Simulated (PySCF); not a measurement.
# CH6AlNO (SMILES [CH3][Al]([NH2])[OH]) at 5 levels

Aim: a comparison of 5 runs (HF/def2-SVP, B3LYP/6-31G*, BLYP/def2-TZVP, CCSD(T)/6-31+G*) of CH6AlNO. The job is set up through a Python script.

The calculation is run with PySCF 2.14.0.

### Step 1. Starting point

CH6AlNO has 10 atoms, charge 0, and is taken as a singlet. SMILES: `[CH3][Al]([NH2])[OH]`. The coordinates come from a PBE0-D4/def2-TZVP relaxation. This is one conformer, not always the lowest.

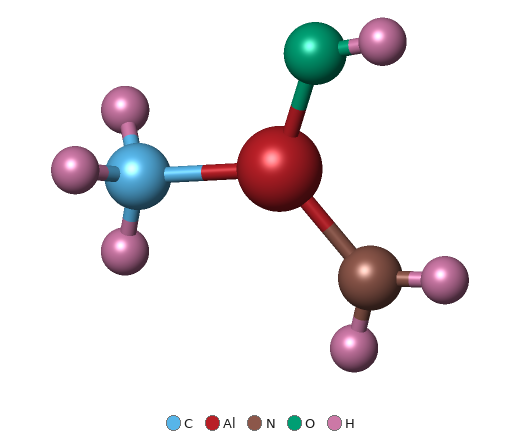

Viewed from a chosen angle; carbon blue, aluminium red, nitrogen brown, oxygen teal, hydrogen pink.

### Step 2. Energy and forces at HF/def2-SVP (run 1)

The input, run.py:

```python
from pyscf import gto, scf

mol = gto.Mole()
mol.atom = [
    ('C', (-1.256300, 1.059400, -0.079900)),
    ('Al', (0.360100, -0.011800, -0.153900)),
    ('N', (0.497500, -1.553400, 0.706800)),
    ('O', (1.665800, 0.571500, -1.074400)),
    ('H', (-1.627800, 1.276900, -1.085300)),
    ('H', (-1.064700, 2.023600, 0.399900)),
    ('H', (-2.058000, 0.565600, 0.474700)),
    ('H', (-0.239800, -1.950800, 1.265800)),
    ('H', (1.301300, -2.159000, 0.719500)),
    ('H', (2.504900, 0.126700, -1.170100)),
]
mol.basis = 'def2-svp'
mol.max_memory = 1860
mol.verbose = 4
mol.charge = 0
mol.build()

calc0 = scf.RHF(mol)
calc0.conv_tol = 1e-10
calc0.kernel()
if not calc0.converged:
    calc0 = calc0.newton().run(calc0.mo_coeff, calc0.mo_occ)

e_final = calc0.e_tot
print('Final energy', e_final)
grad = calc0.nuc_grad_method().kernel()
dip = calc0.dip_moment()
pop, q = calc0.mulliken_pop()
```

Launch:

```bash
$ OMP_NUM_THREADS=1 python run.py
```

The program printed:

```text
PySCF version 2.14.0

[... 64 lines left out ...]
converged SCF energy = -412.488070264444
Final energy -412.4880702644439
[... 11 lines left out ...]
Dipole moment(X, Y, Z, Debye):  0.51761, -1.88943,  0.91314
[... 101 lines left out ...]
charge of    9H =      0.20214
```

Wall time 17 s (1 thread of Intel Xeon at 2.50GHz (Skylake/Cascade Lake), shared host); peak memory 0.18 GiB.

### Step 3. Energy and forces at B3LYP/6-31G(d) (spherical functions) (run 2)

The input, input.xyz:

```xyz
10

C     -1.256300     1.059400    -0.079900
Al     0.360100    -0.011800    -0.153900
N      0.497500    -1.553400     0.706800
O      1.665800     0.571500    -1.074400
H     -1.627800     1.276900    -1.085300
H     -1.064700     2.023600     0.399900
H     -2.058000     0.565600     0.474700
H     -0.239800    -1.950800     1.265800
H      1.301300    -2.159000     0.719500
H      2.504900     0.126700    -1.170100
```

The input, job.py:

```python
import pyscf.grad
from pyscf import gto, dft

mol = gto.M(
    atom='input.xyz',
    spin=0,
    basis='6-31g*',
    verbose=3,
    max_memory=1860,
)

ks = dft.RKS(mol, xc='b3lyp')
ks.grids.level = 5
ks.conv_tol = 1e-10
ks.kernel()
if not ks.converged:
    ks = ks.newton().run(ks.mo_coeff, ks.mo_occ)

energy = ks.e_tot
print(f'total energy: {energy:.8f} hartree')
grad = ks.Gradients().kernel()
ks.analyze()
```

Launch:

```bash
$ OMP_NUM_THREADS=1 python job.py
```

The program printed:

```text
converged SCF energy = -414.211821623629
[... 16 lines left out ...]
MO #7   energy= -2.65447743048934  occ= 2
[... 12 lines left out ...]
MO #20  energy= -0.243249369324698 occ= 2
[... 12 lines left out ...]
MO #33  energy= 0.357416146379366  occ= 0
[... 12 lines left out ...]
MO #46  energy= 0.909116659065079  occ= 0
[... 12 lines left out ...]
MO #59  energy= 1.74647314314026   occ= 0
[... 12 lines left out ...]
MO #72  energy= 2.57491156532348   occ= 0
[... 11 lines left out ...]
Dipole moment(X, Y, Z, Debye):  0.46655, -1.79940,  0.88446
```

Wall time 47 s (1 thread of Intel Xeon at 2.50GHz (Skylake/Cascade Lake), shared host); peak memory 0.71 GiB.

Runs 3 to 4 aren't shown in full; the table further down has their settings and results.

### Step 4. The energy at CCSD(T)/6-31+G(d) (spherical functions) (run 5)

The input, input.py:

```python
from pyscf import gto, scf, cc

mol = gto.M(
    atom='''
C     -2.374063     2.001976    -0.150989
Al     0.680490    -0.022299    -0.290829
N      0.940139    -2.935501     1.335658
O      3.147906     1.079978    -2.030322
H     -3.076096     2.412991    -2.050920
H     -2.011991     3.824050     0.755701
H     -3.889056     1.068829     0.897053
H     -0.453156    -3.686478     2.392015
H      2.459101    -4.079919     1.359658
H      4.733575     0.239428    -2.211169
''',
    charge=0,
    unit='bohr',
    verbose=3,
    basis='6-31+g*',
    max_memory=1860,
    spin=0,
)

hf = scf.RHF(mol)
hf.conv_tol = 1e-10
hf.kernel()
if not hf.converged:
    hf = hf.newton().run(hf.mo_coeff, hf.mo_occ)

mycc = cc.CCSD(hf, frozen=8)
mycc.kernel()
e_t = mycc.ccsd_t()
energy = mycc.e_tot + e_t
print('E(%s) = %.9f' % ('CCSD(T)', energy))
dip = hf.dip_moment()
pop, q = hf.mulliken_pop()
```

Launch:

```bash
$ OMP_NUM_THREADS=1 python input.py
```

The program printed:

```text
converged SCF energy = -412.675968186634
[... 3 lines left out ...]
Dipole moment(X, Y, Z, Debye):  0.44245, -1.86345,  0.92933
[... 99 lines left out ...]
charge of    9H =      0.51680
```

Wall time 38 s (1 thread of Intel Xeon at 2.50GHz (Skylake/Cascade Lake), shared host); peak memory 0.43 GiB.

### Step 5. Overview of the runs

```csv
run,level,integration grid,Cartesian functions,energy (Eh),dipole moment (D) of the reference,HOMO energy (eV),LUMO energy (eV),wall time
1,HF/def2-SVP,–,no,-412.488070,2.16,-10.70,3.17,17 s
2,B3LYP/6-31G* (spherical functions),5,no,-414.211822,2.06,-6.62,0.31,47 s
3,B3LYP/6-31G* (Cartesian functions),5,yes,-414.216923,2.06,-6.62,0.28,46 s
4,BLYP/def2-TZVP,5,no,-414.259951,1.86,-5.71,-0.66,3.1 min
5,CCSD(T)/6-31+G* (spherical functions),–,no,-413.260581,2.13,-10.80,1.24,38 s
```

### Step 6. Summary of results

| quantity | value |
| --- | --- |
| run 5: total energy | -413.26058 Eh |
| run 5: dipole moment (Hartree–Fock density) | 2.13 D |
| run 5: HOMO energy (Hartree–Fock orbitals) | -10.80 eV |
| run 5: LUMO energy (Hartree–Fock orbitals) | 1.24 eV |
| run 5: HOMO–LUMO gap (Hartree–Fock orbitals) | 12.04 eV |
| run 5: correlation energy (8 core orbitals frozen) | -584.6 mEh |
| run 5: (T) correction | -12.62 mEh |
| run 5: T1 diagnostic | 0.013 |

Over runs 1, 2, 3, 4 the dipole moment (its size) runs from 1.86 D (BLYP/def2-TZVP) to 2.16 D (HF/def2-SVP). The two ends differ in method and basis. Over runs 1, 2, 3, 4 the HOMO–LUMO gap runs from 5.05 eV (BLYP/def2-TZVP) to 13.88 eV (HF/def2-SVP). Totals of different functionals can't be ranked against each other. All runs together took 5.5 min, the longest 3.1 min.
